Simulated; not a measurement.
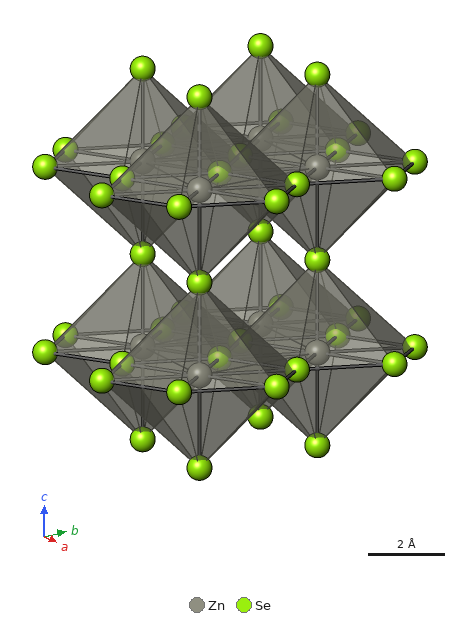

**Figure 1.** The structure (polyhedral view of the cell of the calculation, seen slightly off an axis; polyhedra are completed across the faces of the cell).

Single-point calculation, with input and output: ZnSe3

ZnSe3 (P6/mmm, 4 atoms in the cell), computed with DFT PBE, scalar-relativistic, plane waves, PAW, no spin polarisation.

The structure was made by swapping elements on the sites of another compound; it need not be a known phase. It belongs to a series of runs on one base structure; here: anti-Li3N type (P6/mmm, No. 191).

Input:
```yaml
crystal:
  lattice:
    - [4.7306396755, 0.0, 0.0]
    - [-2.3653198378, 4.0968541352, 0.0]
    - [0.0, 0.0, 4.992699274]
  atoms:
    - { symbol: Zn, position: [0.0, 0.0, 0.0] }
    - { symbol: Se, position: [0.0, 0.0, 0.5] }
    - { symbol: Se, position: [0.3333333333, 0.6666666667, 0.0] }
    - { symbol: Se, position: [0.6666666667, 0.3333333333, 0.0] }
basis:
  ecutwfc: 420
kpoints:
  mp_grid: { grid: [6, 6, 4] }
hamiltonian:
  xc: pbe
scf:
  occupations: { method: gaussian, width: 0.1 }
  lower_state_search: "off"
output:
  forces: true
  stress: true
  eigenvalues: true
```

Launched with:
```bash
dft run input.yaml --threads 1 --pin off --max-ram 2560MiB --backend cpu --events-out ev --progress --plain --runs-dir out
```

What the program printed:
```
Engine: dft, aarch64-unknown-linux-gnu
Pseudopotentials: kind: paw
Pseudopotential: Zn, paw, valence charge 12, recommended cutoff 420 eV (normal), Zn.paw
Pseudopotential: Se, paw, valence charge 16, recommended cutoff 420 eV (normal), Se.paw
Functional definition: PBE
  parameter kappa = 0.804
  parameter beta = 0.06672455060314922
  exchange = pbe_x(kappa = kappa, mu = beta*pi^2/3)
  correlation = pbe_c(beta = beta)
Crystal: 4 atoms, lattice volume = 96.762 Å³
Basis set: ecut = 420 eV, 1895 PW (Γ), exchange–correlation on 64×64×72 points (8 copies of the dense FFT grid, shifted against one another)
Bands: 36, of which v1, the nominal top of the filled ones, is band 30 counted from 1 (29 counted from 0)
Symmetry: 24 space group operations
Space group: P6/mmm (ITA 191), of the structure as read, at distance tolerance 4.6e-5 Å
k-points: 21 of 144
Non-local potential: Zn, projectors of the file, l = 0: 2, l = 1: 2, l = 2: 3, l = 3: 1
Non-local potential: Se, projectors of the file, l = 0: 2, l = 1: 2, l = 2: 3, l = 3: 1
PAW form: soft (Blöchl's): semilocal exchange-correlation on the pseudo side does not see the compensation charge
PAW one-centre angular grid: Zn, 590 points (default); XC on 64 Gauss nodes
PAW one-centre angular grid: Se, 590 points (default); XC on 64 Gauss nodes
Initial density: superposition of atomic densities (neutral atoms: chi_scale 0, normalization atom), corrected by the library's trained network
Initial wavefunctions: pseudopotential atomic-orbital guess
Functional: x = pbe(κ = 0.804, μ = 0.2195149727645171), c = pbe(β = 0.06672455060314922)
SCF iter   1: F=—  HF=-19724.527299 eV  |F-HF|=—  |Δ(HF+E_count)|=         —  Δρ=2.11e-3  dr2=5.54e-3  ethr=1.77e-3  ⟨swp⟩=5.6  Hψ=3012  notcnv=0
preconditioner: auto → LDOS  [metal: Δε(μ)=0.107 eV  Ē_g=10.284 eV  σ=0.100 eV  W_gap=0.47  n_scr=22 (ndim 8)  ℏωp=20.7 eV  f_vac=0.121  D(μ)=4.57/eV (n_scr^D=28)  β→1.0]
SCF iter   2: F=—  HF=-19724.526593 eV  |F-HF|=—  |Δ(HF+E_count)|=   7.06e-4  Δρ=9.48e-4  dr2=8.17e-4  ethr=9.24e-6  ⟨swp⟩=2.0  Hψ=1282  notcnv=0
SCF iter   3: F=—  HF=-19724.526445 eV  |F-HF|=—  |Δ(HF+E_count)|=   1.48e-4  Δρ=5.01e-4  dr2=2.61e-4  ethr=1.36e-6  ⟨swp⟩=2.0  Hψ=1359  notcnv=0  defer=4
SCF iter   4: F=—  HF=-19724.526432 eV  |F-HF|=—  |Δ(HF+E_count)|=   1.30e-5  Δρ=3.75e-4  dr2=1.08e-4  ethr=4.34e-7  ⟨swp⟩=2.0  Hψ=971  notcnv=0
SCF iter   5: F=—  HF=-19724.526395 eV  |F-HF|=—  |Δ(HF+E_count)|=   3.72e-5  Δρ=8.78e-5  dr2=1.05e-5  ethr=1.81e-7  ⟨swp⟩=2.0  Hψ=900  notcnv=0
SCF iter   6: F=—  HF=-19724.526381 eV  |F-HF|=—  |Δ(HF+E_count)|=   1.43e-5  Δρ=4.49e-5  dr2=3.12e-6  ethr=1.75e-8  ⟨swp⟩=2.0  Hψ=1367  notcnv=0
SCF iter   7: F=—  HF=-19724.526380 eV  |F-HF|=—  |Δ(HF+E_count)|=   5.33e-7  Δρ=1.01e-5  dr2=1.56e-7  ethr=5.20e-9  ⟨swp⟩=2.0  Hψ=966  notcnv=0
SCF iter   8: F=-19724.526380 eV  HF=-19724.526380 eV  |F-HF|=4.51e-9  |Δ(HF+E_count)|=   1.67e-8  Δρ=1.66e-6  dr2=5.67e-9  ethr=1.67e-10  ⟨swp⟩=7.1  Hψ=2927  notcnv=0
SCF 1 converged in 8 iterations: F = -19724.526380 eV  dr2 = 5.67e-9
  greatest PAW one-centre occupation: 1.000 electrons in one spin orbital (limit 2), on the Se atom at site 3 (counted from 0), in its partial waves of l = 2
SCF converged after 8 iterations
Free energy (F): -19724.526380 eV
Harris-Foulkes:  -19724.526380 eV  (|F-HF|=4.51e-9)
Internal energy: -19724.503226 eV  (E = F + TS)
E sigma→0 (E₀):  -19724.514803 eV
Entropy (-TS):   -0.023155 eV (-5.789 meV/atom)
Fermi energy:    7.042828 eV
--- Per-component energies (eV) ---
  E_band       = -1192.264759
  E_kinetic    = 482.415442
  E_local      = -9650.496863  (includes V_loc(G=0)·N_el)
  E_nonlocal   = -1170.065166
  E_hartree    = 4616.257258
  E_xc         = -447.231038
  E_vxc        = -343.016681  (∫ρ·V_xc dr)
  E_paw        = -7563.379295  (= ΣΔE_a)
  E_vpaw       = 256.389621  (= ΣTr[D̂ρ^β])
  E_aug_tail   = -0.002064  (compensation charges beyond the density's cutoff)
  E_ewald      = -5992.001500
  E_smearing   = -0.023155  (= −TS)
  E_closure    = -0.000000  (closes the sum)
  Σ components = -19724.526380   (vs F -19724.526380, Δ=0.00e0)
--- Forces (eV/Å), atoms counted from 1 ---
  atom   1  Zn     0.00000000     0.00000000     0.00000000
  atom   2  Se     0.00000000     0.00000000     0.00000000
  atom   3  Se     0.00000000     0.00000000     0.00000000
  atom   4  Se    -0.00000000    -0.00000000     0.00000000
  max |Σ_I F_I| component: 2.31e-18 eV/Å
--- Stress (GPa, compression-positive) ---
        4.381316       0.000000       0.000000
        0.000000       4.381316       0.000000
        0.000000       0.000000      -2.159221
  P = ⅓ Tr σ = 2.2011 GPa (22.011 kbar)
--- Band table (eV; the first three rows and the last of 21) ---
  k-point 0: bands = ["-41.1577", "-41.1577", "-41.1448", "-41.1448", "-40.9865", "-40.9865", "-40.9798", "-40.9798", "-40.9378", "-40.9225", "-40.0519", "-40.0240", "-40.0240", "-39.9612", "-39.9612", "-7.9453", "-4.8725", "-3.5491", "-0.4040", "-0.4040", "0.0748", "0.0748", "0.3614", "2.5686", "3.1896", "3.1896", "4.5458", "4.5458", "6.2794", "7.1214", "7.5515", "7.5650", "7.5650", "12.0877", "15.5173", "15.5173"]
  k-point 1: bands = ["-41.1577", "-41.1577", "-41.1448", "-41.1448", "-40.9865", "-40.9865", "-40.9798", "-40.9798", "-40.9378", "-40.9225", "-40.0518", "-40.0240", "-40.0240", "-39.9612", "-39.9612", "-7.8864", "-4.9078", "-3.5423", "-0.4021", "-0.4021", "-0.0191", "0.0580", "0.0580", "2.9710", "3.2040", "3.2040", "4.8051", "4.8051", "5.0318", "7.0927", "7.0927", "7.4312", "8.9505", "13.3056", "14.3203", "14.3203"]
  k-point 2: bands = ["-41.1577", "-41.1577", "-41.1448", "-41.1448", "-40.9865", "-40.9865", "-40.9798", "-40.9798", "-40.9378", "-40.9225", "-40.0517", "-40.0240", "-40.0240", "-39.9612", "-39.9612", "-7.8242", "-4.9484", "-3.5355", "-0.4002", "-0.4002", "-0.3179", "0.0416", "0.0416", "3.2186", "3.2186", "3.6327", "3.9992", "5.1962", "5.1962", "6.5126", "6.5126", "7.3169", "11.3501", "13.2703", "13.7259", "13.7259"]
  k-point 20: bands = ["-41.1654", "-41.1516", "-41.1516", "-41.1371", "-40.9872", "-40.9832", "-40.9832", "-40.9792", "-40.9298", "-40.9298", "-40.0517", "-40.0240", "-40.0240", "-39.9612", "-39.9612", "-6.1317", "-6.1317", "-4.8149", "-0.4921", "-0.2898", "-0.0120", "-0.0120", "-0.0039", "-0.0039", "4.3332", "4.3332", "5.1937", "5.1937", "5.4337", "7.4343", "7.4343", "9.8725", "11.4447", "11.9792", "14.5584", "14.5584"]
```

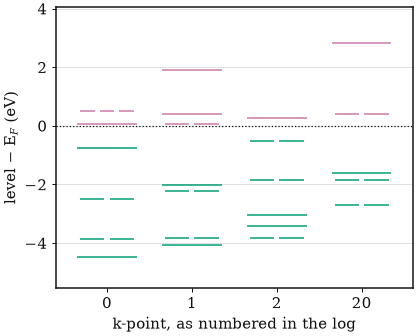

**Figure 2.** Kohn–Sham levels near the Fermi level (dotted) at the few k-points that the log prints; levels within 0.02 eV of each other stand side by side. The system is metallic on the full mesh.

Results in brief:

| quantity | value |
| --- | --- |
| outcome | converged |
| space group (tolerance 0.01 Å) | P6/mmm (191) |
| electrons treated | 60 |
| free energy | −19724.5264 eV |
| Fermi energy | 7.043 eV |
| gap on the k-point mesh | none (metallic) |
| pressure | 2.20 GPa |
| largest force (length of the vector) | under 0.001 eV/Å |
| hardware | 1 thread of Arm Neoverse V2, 24 GiB of memory available, shared host |
| wall time | 3.4 s |
| peak memory | 0.37 GiB |
